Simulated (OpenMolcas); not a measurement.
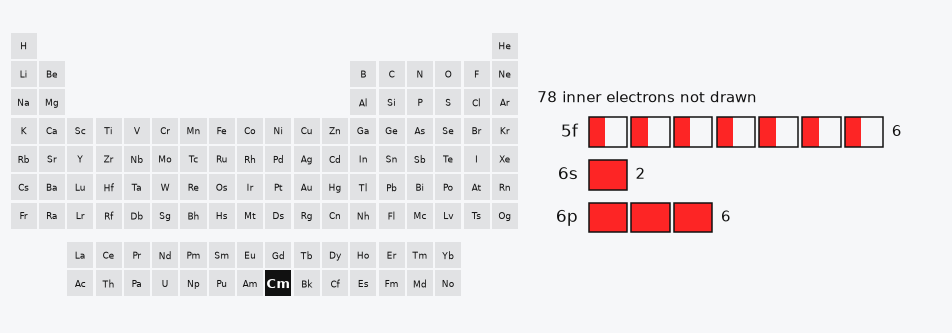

Figure 1. Left, the place of curium in the periodic table; right, the outer shells of the leading configuration of the lowest level: a box for each of the 2l + 1 orbitals, shaded by the share of the shell that is filled, with the electron count at the right.

Multiconfigurational calculation: Cm⁴⁺ complex (part 1 of 2)

System: Cm⁴⁺ with 6 ligands (F; octahedron, 2.16 Å), neutralised by 6 outer point charges of +0.33 e, whose field is part of the energies.
Method: state-averaged CASSCF, active space 6 electrons in the shell 5f, basis ANO-RCC-VDZP on the metal and ANO-RCC-VDZP on the ligands, DKH2 scalar Hamiltonian, spin-orbit coupling by RASSI with atomic mean-field integrals (OpenMolcas).

**Results in brief**

| quantity | value |
| --- | --- |
| outcome | converged |
| energy of the lowest spin-free term | −31789.30371 hartree |
| energy of the lowest spin-orbit level | −31789.36719 hartree |
| largest spread among components of a term | 0.0 cm⁻¹ |
| hardware | 1 thread of Arm Neoverse V1, 24 GiB of memory available, shared host |
| wall time | 2.5 min |
| peak memory | 1 GiB |

**Notes**

Without dynamic correlation the splittings between terms come out too large, often by 20 to 50 %. Caveats: high states of lower spin cut, order of 5f levels may be wrong; covalent bonds, ligand orbitals missing from the active space; distances are set from ionic radii, not optimised; spin-free states above about 40,000 cm⁻¹ are left out of the spin-orbit step.

**The input**
```
&GATEWAY
Coord
7

Cm 0.0 0.0 0.0
F 2.160000 0.000000 0.000000
F 0.000000 2.160000 0.000000
F -2.160000 0.000000 0.000000
F 0.000000 -2.160000 0.000000
F 0.000000 0.000000 2.160000
F 0.000000 0.000000 -2.160000
Basis=Cm.ANO-RCC-VDZP,F.ANO-RCC-VDZP
Group=XYZ
NoMove
AngMom=0.0 0.0 0.0
AMFI
RICD
XField
3 Angstrom 0
5.360000 0.000000 0.000000 0.333333
0.000000 5.360000 0.000000 0.333333
0.000000 0.000000 5.360000 0.333333
&SEWARD
&RASSCF
FileOrb=start.orb
Symmetry=1
Spin=7
nActEl=6 0 0
Inactive=36 37
Ras2=0 7
CIRoot=7 7 1
SDav=7
CIMx=300
Iter=150 100
PrWF=0.3
OrbListing=Nothing
MaxOrb=0
LevShft=1.0
>>> COPY $Project.JobIph JOB001
&RASSCF
FileOrb=start.orb
Symmetry=1
Spin=5
nActEl=6 0 0
Inactive=36 37
Ras2=0 7
CIRoot=140 140 1
SDav=140
CIMx=300
Iter=150 100
PrWF=0.3
OrbListing=Nothing
MaxOrb=0
CIOnly
LevShft=1.0
>>> COPY $Project.JobIph JOB002
&RASSCF
FileOrb=start.orb
Symmetry=1
Spin=3
nActEl=6 0 0
Inactive=36 37
Ras2=0 7
CIRoot=162 162 1
SDav=588
CIMx=300
Iter=150 100
PrWF=0.3
OrbListing=Nothing
MaxOrb=0
CIOnly
LevShft=1.0
>>> COPY $Project.JobIph JOB003
&RASSCF
FileOrb=start.orb
Symmetry=1
Spin=1
nActEl=6 0 0
Inactive=36 37
Ras2=0 7
CIRoot=162 162 1
SDav=490
CIMx=300
Iter=150 100
PrWF=0.3
OrbListing=Nothing
MaxOrb=0
CIOnly
LevShft=1.0
>>> COPY $Project.JobIph JOB004
&RASSI
NrOfJobIphs=3 7 88 73
1 2 3 4 5 6 7
1 2 3 4 5 6 7 8 9 10 11 12 13 14 15 16 17 18 19 20 21 22 23 24 25 26 27
28 29 30 31 32 33 34 35 36 37 38 39 40 41 42 43 44 45 46 47 48 49 50 51
52 53 54 55 56 57 58 59 60 61 62 63 64 65 66 67 68 69 70 71 72 73 74 75
76 77 78 79 80 81 82 83 84 85 86 87 88
1 2 3 4 5 6 7 8 9 10 11 12 13 14 15 16 17 18 19 20 21 22 23 24 25 26 27
28 29 30 31 32 33 34 35 36 37 38 39 40 41 42 43 44 45 46 47 48 49 50 51
52 53 54 55 56 57 58 59 60 61 62 63 64 65 66 67 68 69 70 71 72 73
IphNames
JOB001
JOB002
JOB003
EJob
SpinOrbit
DIPRint=1.0
SOCoupling=1000.0
Subsets=2
Property=9
'ANGMOM' 1 'ANGMOM' 2 'ANGMOM' 3 'MLTPL  1' 1 'MLTPL  1' 2 'MLTPL  1' 3
'AMFI' 1 'AMFI' 2 'AMFI' 3
SOProperty=3
'ANGMOM' 1 'ANGMOM' 2 'ANGMOM' 3
```

The file start.orb holds starting orbitals from an earlier step. A driver script formed the levels outside the program, from RASSI's spin-orbit matrix and the active-space energies, averaged over the components of each term or state.

Run as:
```bash
OMP_NUM_THREADS=1 MOLCAS_MEM=2457 MOLCAS_PROJECT=a pymolcas a.inp > a.log  # once for each step of the input, in one work folder
```

**Log (extracts)**
```
--- SEWARD ---
Basis set label: CM.ANO-RCC...8S7P5D3F1G.

      Electronic valence basis set:
      ------------------
      Associated Effective Charge  96.000000 au
      Associated Actual Charge     96.000000 au
      Nuclear Model: Point charge

      Shell  nPrim  nBasis  Cartesian Spherical Contaminant
         s      26       8        X
         p      23       7        X
         d      17       5                 X
         f      13       3                 X
         g       5       1                 X
                  Relativistic Douglas-Kroll-Hess integrals:
                    - DKH order of Hamiltonian: 2
                    - DKH order of Properties : 0
                  Atomic mean-field integrals
--- RASSCF ---
Wave function specifications:
      -----------------------------

      Number of closed shell electrons         146
      Number of electrons in active shells       6
      Max number of holes in RAS1 space          0
      Max nr of electrons in RAS3 space          0
      Number of inactive orbitals               73
      Number of active orbitals                  7
      Number of secondary orbitals              88
      Spin quantum number                      3.0
      State symmetry                             1
Orbital specifications:
      -----------------------

      Symmetry species                           1   2
                                                ag  au
      Frozen orbitals                            0   0
      Inactive orbitals                         36  37
      Active orbitals                            0   7
      RAS1 orbitals                              0   0
      RAS2 orbitals                              0   7
      RAS3 orbitals                              0   0
      Secondary orbitals                        48  40
      Deleted orbitals                           0   0
      Number of basis functions                 84  84
      Number of CSFs                             7
      Number of root(s) required                 7
      Iter CI   SX   CI       RASSCF       Energy    max ROT     max BLB   max BLB  Level Ln srch  Step   QN
          iter iter root      energy       change     param      element    value   shift minimum  type update
 Nr of preliminary CI iterations:   1
      Total energies have been shifted. Add               -31000.00 au
        1   1    9    0  -788.17204369    0.00E+00  -6.04E-02   21  51 1  3.44E-01*  1.25   0.00    SX    NO
        2   1   10    0  -789.10439548   -9.32E-01*  5.14E-02   36  48 1  1.94E-01*  0.83   0.00    SX    NO
        3   1    9    0  -789.25832630   -1.54E-01* -2.51E-02   36  48 1  8.54E-02*  0.69   0.00    SX    NO
        4   1    9    0  -789.28702281   -2.87E-02* -1.24E-02   36  48 1  4.12E-02*  0.66   0.00    SX    NO
        5   1    9    0  -789.29359873   -6.58E-03*  1.01E-02   36  48 1  1.88E-02*  0.64   1.87    LS   YES
        6   1    8    0  -789.29544193   -1.84E-03*  1.91E-03   21  53 2 -5.44E-03*  0.63   1.07    QN   YES
        7   1    8    0  -789.29563253   -1.91E-04*  1.47E-03   33  76 1 -1.75E-03*  0.63   1.40    QN   YES
        8   1    7    0  -789.29567132   -3.88E-05* -3.29E-04   17  53 1  9.31E-04*  0.63   1.06    QN   YES
        9   1    7    0  -789.29567405   -2.74E-06* -1.73E-04   22  57 2 -2.51E-04*  0.63   1.24    QN   YES
       10   1    6    0  -789.29567465   -5.99E-07*  4.68E-05   21  53 2  7.68E-05   0.63   1.16    QN   YES
       11   1    5    0  -789.29567471   -5.32E-08*  1.68E-05   20  56 1 -3.46E-05   0.63   1.30    QN   YES
       12   1    5    0  -789.29567471   -7.21E-09  -5.86E-06   37  54 2 -8.92E-06   0.63   1.23    QN   YES
      Convergence after 12 iterations
       13   1    5    0  -789.29567471   -8.37E-10  -5.86E-06   24  51 1 -4.05E-06   0.63   1.23    QN   YES
      Natural orbitals and occupation numbers for root  1
      sym 2:   1.000000   1.000000   1.000000  -0.000000   1.000000   1.000000   1.000000
      Natural orbitals and occupation numbers for root  2
      sym 2:   1.000000   1.000000   1.000000   1.000000   1.000000  -0.000000   1.000000
      Natural orbitals and occupation numbers for root  3
      sym 2:   1.000000   1.000000   1.000000   1.000000   1.000000   1.000000  -0.000000
::    RASSCF root number  1 Total energy: -31789.30370859
::    RASSCF root number  2 Total energy: -31789.30370859
::    RASSCF root number  3 Total energy: -31789.30370859
::    RASSCF root number  4 Total energy: -31789.29074420
::    RASSCF root number  5 Total energy: -31789.29074420
::    RASSCF root number  6 Total energy: -31789.29074420
::    RASSCF root number  7 Total energy: -31789.28636464
--- RASSCF ---
Wave function specifications:
      -----------------------------

      Number of closed shell electrons         146
      Number of electrons in active shells       6
      Max number of holes in RAS1 space          0
      Max nr of electrons in RAS3 space          0
      Number of inactive orbitals               73
      Number of active orbitals                  7
      Number of secondary orbitals              88
      Spin quantum number                      2.0
      State symmetry                             1
Orbital specifications:
      -----------------------

      Symmetry species                           1   2
                                                ag  au
      Frozen orbitals                            0   0
      Inactive orbitals                         36  37
      Active orbitals                            0   7
      RAS1 orbitals                              0   0
      RAS2 orbitals                              0   7
      RAS3 orbitals                              0   0
      Secondary orbitals                        48  40
      Deleted orbitals                           0   0
      Number of basis functions                 84  84
      Number of CSFs                           140
      Number of root(s) required               140
      Iter CI   SX   CI       RASSCF       Energy    max ROT     max BLB   max BLB  Level Ln srch  Step   QN
          iter iter root      energy       change     param      element    value   shift minimum  type update
 Nr of preliminary CI iterations:   1
        1   1    0    0-31789.12394248    0.00E+00   0.00E+00   39  46 2 -1.31E-02*  0.00   0.00    SX    NO
      Natural orbitals and occupation numbers for root  1
      sym 2:   0.645152   0.863994   1.092795   0.703400   1.092828   0.956826   0.645003
      Natural orbitals and occupation numbers for root  2
      sym 2:   1.092455   0.957242   0.703375   1.092695   0.864659   0.644448   0.645126
      Natural orbitals and occupation numbers for root  3
      sym 2:   1.092467   0.864583   1.092737   0.645128   0.957195   0.644509   0.703380
::    RASSCF root number  1 Total energy: -31789.21282129
::    RASSCF root number  2 Total energy: -31789.21282129
::    RASSCF root number  3 Total energy: -31789.21282129
::    RASSCF root number  4 Total energy: -31789.20940196
::    RASSCF root number  5 Total energy: -31789.20940196
::    RASSCF root number  6 Total energy: -31789.20700590
::    RASSCF root number  7 Total energy: -31789.20700590
::    RASSCF root number  8 Total energy: -31789.20700590
::    RASSCF root number  9 Total energy: -31789.20388528
::    RASSCF root number 10 Total energy: -31789.20388528
::    RASSCF root number 11 Total energy: -31789.20388528
::    RASSCF root number 12 Total energy: -31789.20387305
::    RASSCF root number 13 Total energy: -31789.20387304
::    RASSCF root number 14 Total energy: -31789.19943304
::    RASSCF root number 15 Total energy: -31789.19943304
::    RASSCF root number 16 Total energy: -31789.19943304
::    RASSCF root number 17 Total energy: -31789.19578390
::    RASSCF root number 18 Total energy: -31789.19578390
::    RASSCF root number 19 Total energy: -31789.19578390
::    RASSCF root number 20 Total energy: -31789.19573455
::    RASSCF root number 21 Total energy: -31789.19535839
::    RASSCF root number 22 Total energy: -31789.19535839
::    RASSCF root number 23 Total energy: -31789.18841611
::    RASSCF root number 24 Total energy: -31789.18841611
::    RASSCF root number 25 Total energy: -31789.18841611
::    RASSCF root number 26 Total energy: -31789.18828133
::    RASSCF root number 27 Total energy: -31789.18828133
::    RASSCF root number 28 Total energy: -31789.18788530
::    RASSCF root number 29 Total energy: -31789.18573964
::    RASSCF root number 30 Total energy: -31789.18573964
--- RASSCF ---
Wave function specifications:
      -----------------------------

      Number of closed shell electrons         146
      Number of electrons in active shells       6
      Max number of holes in RAS1 space          0
      Max nr of electrons in RAS3 space          0
      Number of inactive orbitals               73
      Number of active orbitals                  7
      Number of secondary orbitals              88
      Spin quantum number                      1.0
      State symmetry                             1
Orbital specifications:
      -----------------------

      Symmetry species                           1   2
                                                ag  au
      Frozen orbitals                            0   0
      Inactive orbitals                         36  37
      Active orbitals                            0   7
      RAS1 orbitals                              0   0
      RAS2 orbitals                              0   7
      RAS3 orbitals                              0   0
      Secondary orbitals                        48  40
      Deleted orbitals                           0   0
      Number of basis functions                 84  84
      Number of CSFs                           588
      Number of root(s) required               162
      Iter CI   SX   CI       RASSCF       Energy    max ROT     max BLB   max BLB  Level Ln srch  Step   QN
          iter iter root      energy       change     param      element    value   shift minimum  type update
 Nr of preliminary CI iterations:   1
        1   1    0    0-31789.11743307    0.00E+00   0.00E+00   39  46 2 -1.89E-02*  0.00   0.00    SX    NO
      Natural orbitals and occupation numbers for root  1
      sym 2:   1.594638   0.331982   0.240716   1.272584   1.501102   0.620466   0.438512
      Natural orbitals and occupation numbers for root  2
      sym 2:   1.496166   0.354405   1.575122   0.595876   1.297290   0.236261   0.444879
      Natural orbitals and occupation numbers for root  3
      sym 2:   1.609649   0.303807   0.420171   0.658395   1.527374   1.230816   0.249790
::    RASSCF root number  1 Total energy: -31789.14282323
::    RASSCF root number  2 Total energy: -31789.14282323
::    RASSCF root number  3 Total energy: -31789.14282323
::    RASSCF root number  4 Total energy: -31789.14083396
::    RASSCF root number  5 Total energy: -31789.14083396
::    RASSCF root number  6 Total energy: -31789.14055080
::    RASSCF root number  7 Total energy: -31789.14055080
::    RASSCF root number  8 Total energy: -31789.14055080
::    RASSCF root number  9 Total energy: -31789.13908393
::    RASSCF root number 10 Total energy: -31789.13908393
::    RASSCF root number 11 Total energy: -31789.13908393
::    RASSCF root number 12 Total energy: -31789.13896538
::    RASSCF root number 13 Total energy: -31789.13823330
::    RASSCF root number 14 Total energy: -31789.13823330
::    RASSCF root number 15 Total energy: -31789.13823330
::    RASSCF root number 16 Total energy: -31789.13811142
::    RASSCF root number 17 Total energy: -31789.13811142
::    RASSCF root number 18 Total energy: -31789.13811142
::    RASSCF root number 19 Total energy: -31789.13723287
::    RASSCF root number 20 Total energy: -31789.13723287
::    RASSCF root number 21 Total energy: -31789.13723287
::    RASSCF root number 22 Total energy: -31789.13564780
::    RASSCF root number 23 Total energy: -31789.13564780
::    RASSCF root number 24 Total energy: -31789.13547386
::    RASSCF root number 25 Total energy: -31789.13532560
::    RASSCF root number 26 Total energy: -31789.13532560
::    RASSCF root number 27 Total energy: -31789.13532560
::    RASSCF root number 28 Total energy: -31789.13404911
::    RASSCF root number 29 Total energy: -31789.13383109
::    RASSCF root number 30 Total energy: -31789.13383109
--- RASSCF ---
Wave function specifications:
      -----------------------------

      Number of closed shell electrons         146
      Number of electrons in active shells       6
      Max number of holes in RAS1 space          0
      Max nr of electrons in RAS3 space          0
      Number of inactive orbitals               73
      Number of active orbitals                  7
      Number of secondary orbitals              88
      Spin quantum number                      0.0
      State symmetry                             1
Orbital specifications:
      -----------------------

      Symmetry species                           1   2
                                                ag  au
      Frozen orbitals                            0   0
      Inactive orbitals                         36  37
      Active orbitals                            0   7
      RAS1 orbitals                              0   0
      RAS2 orbitals                              0   7
      RAS3 orbitals                              0   0
      Secondary orbitals                        48  40
      Deleted orbitals                           0   0
      Number of basis functions                 84  84
      Number of CSFs                           490
      Number of root(s) required               162
      Iter CI   SX   CI       RASSCF       Energy    max ROT     max BLB   max BLB  Level Ln srch  Step   QN
          iter iter root      energy       change     param      element    value   shift minimum  type update
 Nr of preliminary CI iterations:   1
        1   1    0    0-31789.07596495    0.00E+00   0.00E+00   39  46 2 -2.15E-02*  0.00   0.00    SX    NO
      Natural orbitals and occupation numbers for root  1
      sym 2:   1.668609   0.266434   0.242580   1.668609   1.668609   0.242580   0.242580
      Natural orbitals and occupation numbers for root  2
      sym 2:   1.657391   0.324195   0.441516   1.477788   1.229311   0.754803   0.114996
      Natural orbitals and occupation numbers for root  3
      sym 2:   1.657392   0.324196   0.114995   1.477784   1.229313   0.754802   0.441517
::    RASSCF root number  1 Total energy: -31789.11429813
::    RASSCF root number  2 Total energy: -31789.11236010
::    RASSCF root number  3 Total energy: -31789.11236010
::    RASSCF root number  4 Total energy: -31789.11236010
::    RASSCF root number  5 Total energy: -31789.11057619
::    RASSCF root number  6 Total energy: -31789.11057619
::    RASSCF root number  7 Total energy: -31789.10716881
::    RASSCF root number  8 Total energy: -31789.10716881
::    RASSCF root number  9 Total energy: -31789.10716881
::    RASSCF root number 10 Total energy: -31789.10680189
::    RASSCF root number 11 Total energy: -31789.10528403
::    RASSCF root number 12 Total energy: -31789.10498192
::    RASSCF root number 13 Total energy: -31789.10498192
::    RASSCF root number 14 Total energy: -31789.10498192
::    RASSCF root number 15 Total energy: -31789.10268381
::    RASSCF root number 16 Total energy: -31789.10268381
::    RASSCF root number 17 Total energy: -31789.10268381
::    RASSCF root number 18 Total energy: -31789.10199944
::    RASSCF root number 19 Total energy: -31789.10199944
::    RASSCF root number 20 Total energy: -31789.10199944
::    RASSCF root number 21 Total energy: -31789.10186425
::    RASSCF root number 22 Total energy: -31789.10186425
::    RASSCF root number 23 Total energy: -31789.10186425
::    RASSCF root number 24 Total energy: -31789.10034013
::    RASSCF root number 25 Total energy: -31789.10008162
::    RASSCF root number 26 Total energy: -31789.10008162
::    RASSCF root number 27 Total energy: -31789.09876796
::    RASSCF root number 28 Total energy: -31789.09856261
::    RASSCF root number 29 Total energy: -31789.09856261
::    RASSCF root number 30 Total energy: -31789.09856261
```

(Continued in part 2.)
